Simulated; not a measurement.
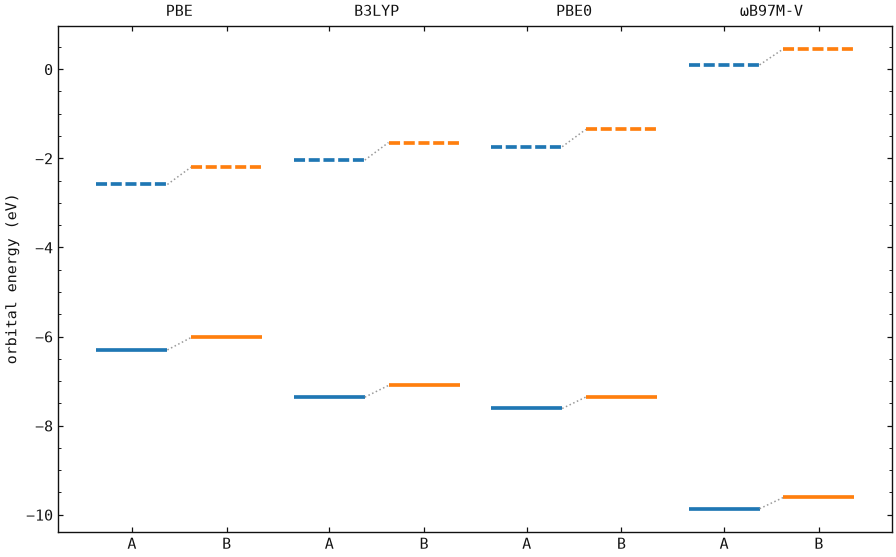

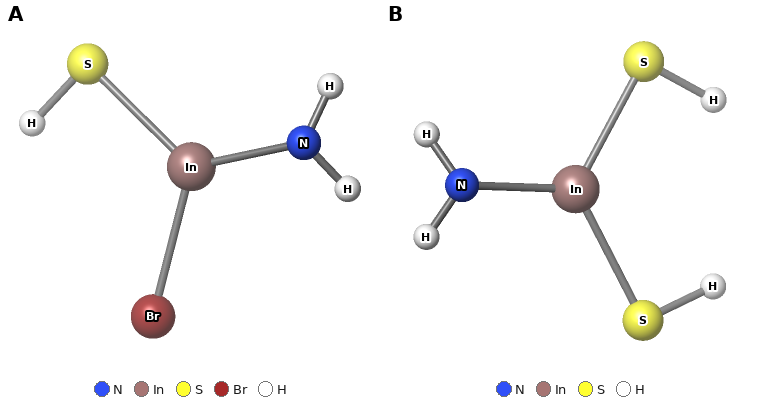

One change: A, InNH₃SBr (SMILES [NH2][In]([SH])[Br]), becomes B, InNH₄S₂ (SMILES [NH2][In]([SH])[SH]). Br on In is replaced by SH. HOMO (solid) and LUMO (dashed) computed in def2-TZVPP at PBE0-D4/def2-TZVP geometries, both minima by their frequencies, gas phase. Empty levels above zero depend strongly on the basis.

What does the change do to HOMO and LUMO?

PBE: the HOMO rises by 0.28 eV, the LUMO rises by 0.39 eV, and the separation goes from 3.71 to 3.82 eV. B3LYP: the HOMO rises by 0.26 eV, the LUMO rises by 0.39 eV, and the separation goes from 5.32 to 5.45 eV. PBE0: the HOMO rises by 0.26 eV, the LUMO rises by 0.39 eV, and the separation goes from 5.88 to 6.01 eV. ωB97M-V: the HOMO rises by 0.25 eV, the LUMO rises by 0.36 eV, and the separation goes from 9.96 to 10.07 eV.

Do the functionals agree on the effect?

They agree on the direction for both levels; the HOMO shift lies between 0.25 and 0.28 eV and the LUMO shift between 0.36 and 0.39 eV, while the separations themselves differ by up to 6.2 eV between functionals.

Note: core potentials past krypton; spin-orbit coupling is left out, and with In it can shift these values.
